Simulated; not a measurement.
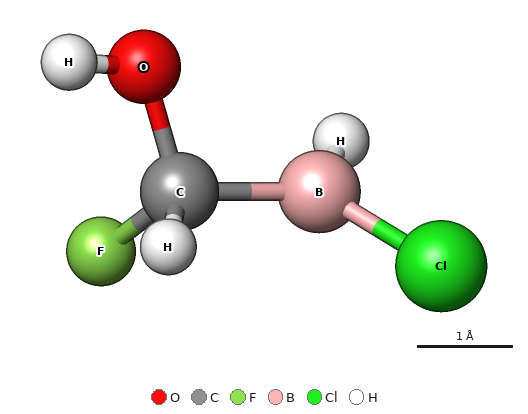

The structure as given in the input (ball-and-stick view, seen at a tilt). Bond lengths as drawn: B–C 1.59 Å, B–Cl 1.73 Å, B–H 1.19 Å, C–F 1.40 Å, C–H 1.10 Å, C–O 1.38 Å and H–O 0.96 Å.

**CH3BClFO: geometry relaxation**

- system: CH3BClFO
- method: PBE0/def2-SVP, RKS

The geometry comes from this level: PBE0-D4/def2-TZVP.

Input file:
```yaml
crystal:
  periodic: [false, false, false]
  atoms:
    - {symbol: O, position_ang: [-0.045500, 0.346900, 1.395700]}
    - {symbol: C, position_ang: [0.458900, 0.058800, 0.147300]}
    - {symbol: F, position_ang: [1.315100, -1.045400, 0.209200]}
    - {symbol: B, position_ang: [-0.767200, -0.356700, -0.774700]}
    - {symbol: Cl, position_ang: [-1.105700, 0.541100, -2.217200]}
    - {symbol: H, position_ang: [0.620500, 0.802400, 1.920200]}
    - {symbol: H, position_ang: [1.073200, 0.877500, -0.246600]}
    - {symbol: H, position_ang: [-1.457200, -1.281600, -0.489900]}
basis:
  gaussian:
    orbitals: def2-SVP
hamiltonian:
  xc: {name: PBE0}
relax: {}
```

Launch command:
```bash
dft run input.yaml --threads 1 --pin off --max-ram 3480MiB --events-out events.jsonl --progress --plain --runs-dir runs
```

Output:
```
The last accepted step is kept in runs//last_step.txt (removed where the run ends without a failure and the disk answers)
Functional definition: PBE0
  name "PBE0"
  parameter a = 0.25
  parameter kappa = 0.804
  parameter beta = 0.06672455060314922
  exchange = (1 - a)*pbe_x(kappa = kappa, mu = beta*pi^2/3) + a*exact_x
  correlation = pbe_c(beta = beta)
947 factors; integrals over basis functions are off by at most 2.5e-4 eV
mean field evaluation 1: about -19026.4754 eV, gradient 3.9e1 eV
mean field evaluation 2: about -19025.1032 eV, gradient 4.8e1 eV
mean field evaluation 4: about -19029.2122 eV, gradient 2.1e0 eV
mean field evaluation 8: about -19029.2675 eV, gradient 1.5e-1 eV
mean field evaluation 16: about -19029.2675 eV, gradient 8.6e-5 eV
mean field -19029.26752982 eV, -699.3126832199 hartree, gradient 8.6e-5 eV, S^2 0.000000; 0 other end points of the search recorded, 0 dependent functions left out
the calculation of the forces begins
reference -19029.26754997 eV, -699.3126839605 hartree; 24, 24 occupied and 65, 65 virtual orbitals, 947 factors
relax step   1: F+E_penalty+E_count = -19029.26752982 eV  Δ(F+E_penalty+E_count) = +0.000e0 eV  max|allowed force component| = 4.507e-1 eV/Å  Δτ_max = 0.0000 Å  (26 SCF iters, accepted)
these checks for a lower state are left out or cut short: starts, cluster_reference, orbital_swaps, neighbouring_geometries, increment
947 factors; integrals over basis functions are off by at most 2.6e-4 eV
mean field -19029.27416027 eV, -699.3129268844 hartree, gradient 1.1e-5 eV, S^2 0.000000; 0 other end points of the search recorded, 0 dependent functions left out
the calculation of the forces begins
reference -19029.27418045 eV, -699.3129276261 hartree; 24, 24 occupied and 65, 65 virtual orbitals, 947 factors
relax step   2: F+E_penalty+E_count = -19029.27416027 eV  Δ(F+E_penalty+E_count) = -6.630e-3 eV  max|allowed force component| = 1.802e-1 eV/Å  Δτ_max = 0.0103 Å  (32 SCF iters, accepted)
these checks for a lower state are left out or cut short: starts, cluster_reference, orbital_swaps, neighbouring_geometries, increment
947 factors; integrals over basis functions are off by at most 2.6e-4 eV
mean field -19029.27528480 eV, -699.3129682104 hartree, gradient 1.0e-5 eV, S^2 0.000000; 0 other end points of the search recorded, 0 dependent functions left out
the calculation of the forces begins
reference -19029.27530500 eV, -699.3129689527 hartree; 24, 24 occupied and 65, 65 virtual orbitals, 947 factors
relax step   3: F+E_penalty+E_count = -19029.27528480 eV  Δ(F+E_penalty+E_count) = -1.125e-3 eV  max|allowed force component| = 2.211e-2 eV/Å  Δτ_max = 0.0106 Å  (32 SCF iters, accepted)
these checks for a lower state are left out or cut short: starts, cluster_reference, orbital_swaps, neighbouring_geometries, increment
947 factors; integrals over basis functions are off by at most 2.6e-4 eV
mean field evaluation 32: about -19029.2751 eV, gradient 2.8e-1 eV
mean field -19029.27532227 eV, -699.3129695872 hartree, gradient 1.0e-5 eV, S^2 0.000000; 0 other end points of the search recorded, 0 dependent functions left out
the calculation of the forces begins
reference -19029.27534247 eV, -699.3129703296 hartree; 24, 24 occupied and 65, 65 virtual orbitals, 947 factors
relax step   4: F+E_penalty+E_count = -19029.27532227 eV  Δ(F+E_penalty+E_count) = -3.747e-5 eV  max|allowed force component| = 1.465e-2 eV/Å  Δτ_max = 0.0045 Å  (24 SCF iters, accepted)
these checks for a lower state are left out or cut short: starts, cluster_reference, orbital_swaps, neighbouring_geometries, increment
947 factors; integrals over basis functions are off by at most 2.6e-4 eV
mean field -19029.27535138 eV, -699.3129706573 hartree, gradient 1.2e-5 eV, S^2 0.000000; 0 other end points of the search recorded, 0 dependent functions left out
the calculation of the forces begins
reference -19029.27537159 eV, -699.3129713998 hartree; 24, 24 occupied and 65, 65 virtual orbitals, 947 factors
relax step   5: F+E_penalty+E_count = -19029.27535138 eV  Δ(F+E_penalty+E_count) = -2.912e-5 eV  max|allowed force component| = 6.785e-3 eV/Å  Δτ_max = 0.0018 Å  (24 SCF iters, accepted)
```

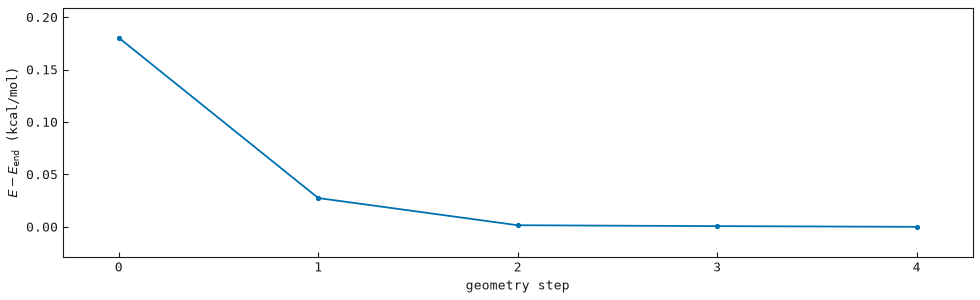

Progress of the relaxation, step by step (the first geometry is step 0 here and step 1 in the log).

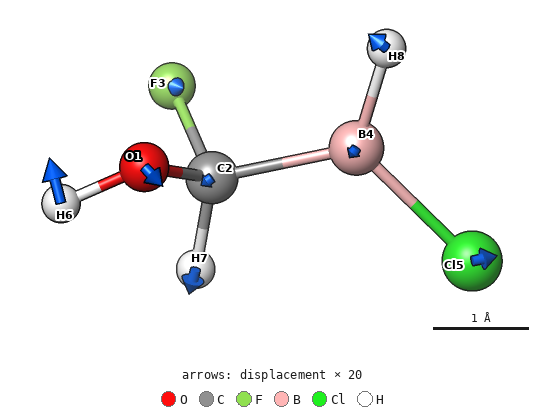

The starting structure with the displacements as blue arrows, magnified 20 times (ball-and-stick view, seen at a tilt). The two geometries are laid on each other by the best rigid fit. The atom that moves furthest after the best rigid fit is H6 (0.025 Å). Largest moves by element: H 0.025 Å, O 0.015 Å, Cl 0.015 Å, F 0.011 Å, C 0.008 Å, B 0.007 Å. Among the contacts that change: B4–H8 1.189 → 1.202 Å, C2–H7 1.097 → 1.107 Å, C2–F3 1.399 → 1.391 Å, B4–Cl5 1.732 → 1.740 Å. After 4 geometry steps the energy has fallen by 0.18 kcal/mol. Largest force component: 0.45 eV/Å at the start, 0.0068 eV/Å at the end. (Atoms are counted from 1 in the order of the input.)

```
947 factors; integrals over basis functions are off by at most 2.6e-4 eV
mean field -19029.27535138 eV, -699.3129706573 hartree, gradient 1.2e-5 eV, S^2 0.000000; 1 other end points of the search recorded, 0 dependent functions left out
the calculation of the forces begins
reference -19029.27537159 eV, -699.3129713998 hartree; 24, 24 occupied and 65, 65 virtual orbitals, 947 factors
Total energy: -19029.27537159 eV, -699.3129713998 hartree
Atom 0 at    -0.052771     0.356379     1.386788 Å, force    -0.002274     0.001480     0.000687 eV/Å
Atom 1 at     0.464338     0.063438     0.150096 Å, force    -0.006041     0.002215    -0.003517 eV/Å
Atom 2 at     1.304902    -1.042781     0.208966 Å, force     0.006785    -0.002958     0.001846 eV/Å
Atom 3 at    -0.762589    -0.351360    -0.774172 Å, force    -0.001226     0.001815    -0.004493 eV/Å
Atom 4 at    -1.110994     0.535444    -2.229647 Å, force     0.000309    -0.001484     0.002817 eV/Å
Atom 5 at     0.622439     0.779306     1.930654 Å, force     0.002297    -0.000612     0.001700 eV/Å
Atom 6 at     1.082913     0.889160    -0.251488 Å, force     0.000020    -0.001445     0.000509 eV/Å
Atom 7 at    -1.456138    -1.286586    -0.477197 Å, force     0.000129     0.000989     0.000452 eV/Å
Dipole moment:     0.139723     0.349218     0.100428 e Å
```

Trajectory as extended XYZ (Å, eV, eV/Å), 5 frames, from step=1 to step=5:
```
8
Properties=species:S:1:pos:R:3:forces:R:3 step=1 energy=-19029.26753
O    -0.0455    0.3469    1.3957   -0.1178  -0.0594  -0.2631
C     0.4589    0.0588    0.1473    0.0684  -0.3592   0.4507
F     1.3151   -1.0454    0.2092   -0.1719   0.1381  -0.0743
B    -0.7672   -0.3567   -0.7747    0.2203   0.1621   0.0626
Cl   -1.1057    0.5411   -2.2172   -0.0511   0.0884  -0.1619
H     0.6205    0.8024    1.9202    0.0945   0.0302   0.0431
H     1.0732    0.8775   -0.2466    0.1397   0.2576  -0.1476
H    -1.4572   -1.2816   -0.4899   -0.1820  -0.2579   0.0904
8
Properties=species:S:1:pos:R:3:forces:R:3 step=2 energy=-19029.27416
O    -0.0504    0.3500    1.3908    0.0018  -0.0070  -0.1024
C     0.4634    0.0611    0.1496    0.0064  -0.1802   0.1470
F     1.3088   -1.0474    0.2058   -0.0788   0.1035  -0.0130
B    -0.7636   -0.3534   -0.7735    0.0705   0.0264   0.0427
Cl   -1.1078    0.5397   -2.2217   -0.0286   0.0448  -0.0847
H     0.6186    0.7943    1.9241    0.0228  -0.0016   0.0210
H     1.0800    0.8848   -0.2492    0.0501   0.0794  -0.0382
H    -1.4569   -1.2861   -0.4819   -0.0442  -0.0653   0.0277
8
Properties=species:S:1:pos:R:3:forces:R:3 step=3 energy=-19029.27528
O    -0.0522    0.3534    1.3879    0.0072   0.0113   0.0031
C     0.4641    0.0621    0.1506    0.0221  -0.0005  -0.0093
F     1.3056   -1.0443    0.2073   -0.0053   0.0057   0.0046
B    -0.7620   -0.3516   -0.7748   -0.0149  -0.0090   0.0124
Cl   -1.1114    0.5369   -2.2286    0.0018   0.0007  -0.0027
H     0.6208    0.7848    1.9282   -0.0088  -0.0125  -0.0021
H     1.0834    0.8882   -0.2494   -0.0081  -0.0018  -0.0001
H    -1.4563   -1.2866   -0.4772    0.0060   0.0062  -0.0058
8
Properties=species:S:1:pos:R:3:forces:R:3 step=4 energy=-19029.27532
O    -0.0523    0.3551    1.3876    0.0024   0.0072   0.0066
C     0.4641    0.0632    0.1504   -0.0013   0.0051  -0.0069
F     1.3047   -1.0433    0.2076    0.0021   0.0009   0.0021
B    -0.7633   -0.3504   -0.7735    0.0051  -0.0147  -0.0104
Cl   -1.1102    0.5349   -2.2302   -0.0019   0.0017   0.0043
H     0.6223    0.7810    1.9300   -0.0017  -0.0050   0.0019
H     1.0828    0.8892   -0.2505   -0.0033  -0.0035   0.0009
H    -1.4560   -1.2868   -0.4773   -0.0015   0.0083   0.0017
8
Properties=species:S:1:pos:R:3:forces:R:3 step=5 energy=-19029.27535
O    -0.0528    0.3564    1.3868   -0.0023   0.0015   0.0007
C     0.4643    0.0634    0.1501   -0.0060   0.0022  -0.0035
F     1.3049   -1.0428    0.2090    0.0068  -0.0030   0.0018
B    -0.7626   -0.3514   -0.7742   -0.0012   0.0018  -0.0045
Cl   -1.1110    0.5354   -2.2296    0.0003  -0.0015   0.0028
H     0.6224    0.7793    1.9307    0.0023  -0.0006   0.0017
H     1.0829    0.8892   -0.2515    0.0000  -0.0014   0.0005
H    -1.4561   -1.2866   -0.4772    0.0001   0.0010   0.0005
```

Key numbers:

| quantity | value |
| --- | --- |
| outcome | converged |
| total energy | −699.312971 hartree |
| basis functions | 89 |
| largest force | 0.008 eV/Å |
| SCF solution under orbital rotations | stable |
| dipole moment | 1.87 D |
| hardware | 1 thread of Arm Neoverse V2, 112 GiB of memory available, shared host |
| wall time | 23 s |
| peak memory | 0.17 GiB |
